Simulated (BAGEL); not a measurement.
# C4H7 (SMILES [CH2]/C=C/C) at ROHF/6-31G(d) (density fitting with qzvpp-jkfit, spherical functions)

What is the vertical doublet–quartet gap of C4H7 at ROHF/6-31G* (density fitting with qzvpp-jkfit, spherical functions)? 

Program for the calculation: BAGEL 1.2.2.

2 further runs of the same task are left out: 2 set aside as unsound or not needed. Runs told in other sessions of the task aren't counted.

**1. The structure to begin with**

C4H7 has 11 atoms, charge 0, and is taken as a doublet. SMILES: `[CH2]/C=C/C`. The shape is that of a GFN2-xTB optimisation.

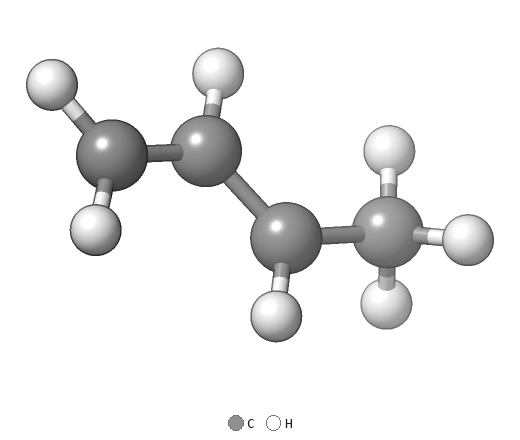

Viewed from a chosen angle; carbon grey, hydrogen white.

**2. A single-point energy at ROHF/6-31G(d) (density fitting with qzvpp-jkfit, spherical functions)**

File input.json:

```json
{ "bagel": [

{
  "title": "molecule",
  "basis": "6-31gs.json",
  "df_basis": "qzvpp-jkfit",
  "angstrom": "true",
  "geometry": [
    { "atom": "C", "xyz": [   -1.299360,    1.572240,   -0.309140 ] },
    { "atom": "C", "xyz": [   -0.182450,    0.779680,   -0.313870 ] },
    { "atom": "C", "xyz": [   -0.107190,   -0.469860,    0.260650 ] },
    { "atom": "C", "xyz": [    1.109460,   -1.316030,    0.251060 ] },
    { "atom": "H", "xyz": [   -1.303390,    2.541810,   -0.771670 ] },
    { "atom": "H", "xyz": [   -2.209830,    1.245430,    0.161760 ] },
    { "atom": "H", "xyz": [    0.707770,    1.159080,   -0.802620 ] },
    { "atom": "H", "xyz": [   -0.979320,   -0.873120,    0.755710 ] },
    { "atom": "H", "xyz": [    1.436400,   -1.529570,    1.271690 ] },
    { "atom": "H", "xyz": [    1.923590,   -0.830170,   -0.282130 ] },
    { "atom": "H", "xyz": [    0.904330,   -2.279500,   -0.221430 ] }
  ]
},
{ "title": "rohf", "nopen": 1 },
{ "title": "print", "file": "orbitals.molden", "orbitals": "true" }

]}
```

The basis set 6-31G* is read from a file made from the Basis Set Exchange's data (not shown).

Command:

```bash
BAGEL_NUM_THREADS=1 BAGEL input.json > input.out
```

What it wrote:

```text
* using 1 threads per process

  ===============================================================
  ===============================================================

  *** Geometry ***

  { "atom" : "C", "xyz" : [     -2.455435,      2.971103,     -0.584190 ] },
  { "atom" : "C", "xyz" : [     -0.344781,      1.473382,     -0.593128 ] },
  { "atom" : "C", "xyz" : [     -0.202560,     -0.887907,      0.492557 ] },
  { "atom" : "C", "xyz" : [      2.096576,     -2.486936,      0.474435 ] },
  { "atom" : "H", "xyz" : [     -2.463050,      4.803325,     -1.458245 ] },
  { "atom" : "H", "xyz" : [     -4.175973,      2.353522,      0.305682 ] },
  { "atom" : "H", "xyz" : [      1.337491,      2.190344,     -1.516732 ] },
  { "atom" : "H", "xyz" : [     -1.850647,     -1.649958,      1.428085 ] },
  { "atom" : "H", "xyz" : [      2.714403,     -2.890468,      2.403146 ] },
  { "atom" : "H", "xyz" : [      3.635058,     -1.568794,     -0.533148 ] },
  { "atom" : "H", "xyz" : [      1.708936,     -4.307631,     -0.418442 ] },

  Number of auxiliary basis functions:      426

  Since a DF basis is specified, we compute 2- and 3-index integrals:
    o Being stored without compression. Storage requirement is 0.017 GB

  Number of basis functions:       70
  Number of electrons      :       31

    * METHOD: MOLECULE                             0.18

  *** Open-shell HF ***

  === Nuclear Repulsion ===
   110.0130388711

      * DIIS with orbital gradients will be used.

  === ROHF iteration (6-31gs.json) ===
      0       -155.37542403          0.03164920           0.07
      1       -155.47045218          0.00964595           0.07
      2       -155.47977603          0.00340902           0.07
      3       -155.48086655          0.00085452           0.07
      4       -155.48098386          0.00016480           0.07
      5       -155.48099187          0.00005048           0.07
      6       -155.48099306          0.00003074           0.07
      7       -155.48099433          0.00002749           0.07
      8       -155.48099510          0.00002862           0.07
      9       -155.48099574          0.00002910           0.07
     10       -155.48099489          0.00002813           0.07
     11       -155.48099669          0.00002818           0.07
     12       -155.48099752          0.00002789           0.07
     13       -155.48099997          0.00002757           0.07
     14       -155.48100051          0.00002704           0.07
     15       -155.48090580          0.00002772           0.07
     16       -155.48104973          0.00004502           0.07
     17       -155.48007882          0.00010294           0.07
     18       -155.48124243          0.00005380           0.07
     19       -155.48093017          0.00001726           0.07
     20       -155.48109298          0.00001275           0.07
     21       -155.48098135          0.00000996           0.07
     22       -155.48106160          0.00000232           0.07
     23       -155.48104824          0.00000050           0.07
     24       -155.48104663          0.00000013           0.07
     25       -155.48104624          0.00000007           0.07
     26       -155.48104651          0.00000003           0.07
     27       -155.48104639          0.00000001           0.07
     28       -155.48104639          0.00000001           0.06
    * SCF iteration converged.

    * S^2 (ROHF) is 0.7500

    * Permanent dipole moment:
           (   -0.099607,     0.144161,    -0.036997) a.u.

    * METHOD: ROHF                                 2.10

    * METHOD: PRINT                                0.01

  ===============================================================
```

Run time: 2.4 s. Hardware: 1 thread of Arm Neoverse V1, shared host.

**3. The quartet**

File job.json:

```json
{ "bagel" : [

{
  "title" : "molecule",
  "basis" : "6-31gs.json",
  "df_basis" : "qzvpp-jkfit",
  "angstrom" : "true",
  "geometry" : [
    { "atom" : "C", "xyz" : [   -1.299360,    1.572240,   -0.309140 ] },
    { "atom" : "C", "xyz" : [   -0.182450,    0.779680,   -0.313870 ] },
    { "atom" : "C", "xyz" : [   -0.107190,   -0.469860,    0.260650 ] },
    { "atom" : "C", "xyz" : [    1.109460,   -1.316030,    0.251060 ] },
    { "atom" : "H", "xyz" : [   -1.303390,    2.541810,   -0.771670 ] },
    { "atom" : "H", "xyz" : [   -2.209830,    1.245430,    0.161760 ] },
    { "atom" : "H", "xyz" : [    0.707770,    1.159080,   -0.802620 ] },
    { "atom" : "H", "xyz" : [   -0.979320,   -0.873120,    0.755710 ] },
    { "atom" : "H", "xyz" : [    1.436400,   -1.529570,    1.271690 ] },
    { "atom" : "H", "xyz" : [    1.923590,   -0.830170,   -0.282130 ] },
    { "atom" : "H", "xyz" : [    0.904330,   -2.279500,   -0.221430 ] }
  ]
},
{
  "title" : "rohf",
  "nopen" : 3
},
{
  "title" : "print",
  "file" : "orbitals.molden",
  "orbitals" : "true"
}

]}
```

The basis set 6-31G* is read from a file made from the Basis Set Exchange's data (not shown).

Command:

```bash
BAGEL_NUM_THREADS=1 BAGEL job.json > job.out
```

What it wrote:

```text
* using 1 threads per process

  ===============================================================
  ===============================================================

  *** Geometry ***

  { "atom" : "C", "xyz" : [     -2.455435,      2.971103,     -0.584190 ] },
  { "atom" : "C", "xyz" : [     -0.344781,      1.473382,     -0.593128 ] },
  { "atom" : "C", "xyz" : [     -0.202560,     -0.887907,      0.492557 ] },
  { "atom" : "C", "xyz" : [      2.096576,     -2.486936,      0.474435 ] },
  { "atom" : "H", "xyz" : [     -2.463050,      4.803325,     -1.458245 ] },
  { "atom" : "H", "xyz" : [     -4.175973,      2.353522,      0.305682 ] },
  { "atom" : "H", "xyz" : [      1.337491,      2.190344,     -1.516732 ] },
  { "atom" : "H", "xyz" : [     -1.850647,     -1.649958,      1.428085 ] },
  { "atom" : "H", "xyz" : [      2.714403,     -2.890468,      2.403146 ] },
  { "atom" : "H", "xyz" : [      3.635058,     -1.568794,     -0.533148 ] },
  { "atom" : "H", "xyz" : [      1.708936,     -4.307631,     -0.418442 ] },

  Number of auxiliary basis functions:      426

  Since a DF basis is specified, we compute 2- and 3-index integrals:
    o Being stored without compression. Storage requirement is 0.017 GB

  Number of basis functions:       70
  Number of electrons      :       31

    * METHOD: MOLECULE                             0.17

  *** Open-shell HF ***

  === Nuclear Repulsion ===
   110.0130388711

      * DIIS with orbital gradients will be used.

  === ROHF iteration (6-31gs.json) ===
      0       -155.18486741          0.03129243           0.06
      1       -155.28972843          0.00977629           0.06
      2       -155.30295179          0.00378803           0.06
      3       -155.30486817          0.00119403           0.06
      4       -155.30527391          0.00023637           0.06
      5       -155.30533951          0.00005927           0.06
      6       -155.30534891          0.00000907           0.06
      7       -155.30535047          0.00000340           0.06
      8       -155.30535065          0.00000109           0.06
      9       -155.30535068          0.00000041           0.06
     10       -155.30535070          0.00000018           0.06
     11       -155.30535070          0.00000010           0.06
     12       -155.30535071          0.00000005           0.07
     13       -155.30535071          0.00000002           0.07
     14       -155.30535071          0.00000001           0.07
    * SCF iteration converged.

    * S^2 (ROHF) is 3.7500

    * Permanent dipole moment:
           (   -0.042709,     0.023236,     0.001860) a.u.

    * METHOD: ROHF                                 1.04

    * METHOD: PRINT                                0.01

  ===============================================================
```

Run time: 1.4 s. Hardware: 1 thread of Arm Neoverse V1, shared host.

**4. What came out**

At ROHF/6-31G* (density fitting with qzvpp-jkfit, spherical functions):

| quantity | value |
| --- | --- |
| doublet: total energy | -155.48105 Eh |
| doublet: dipole moment | 0.46 D |
| doublet: ⟨S²⟩ | 0.750 |
| quartet: total energy | -155.30535 Eh |
| quartet: dipole moment | 0.12 D |
| quartet: ⟨S²⟩ | 3.750 |
| vertical energy of the quartet above the doublet | 4.781 eV |

What this shows: At this shape the quartet lies 4.78 eV (461 kJ/mol) above the doublet.
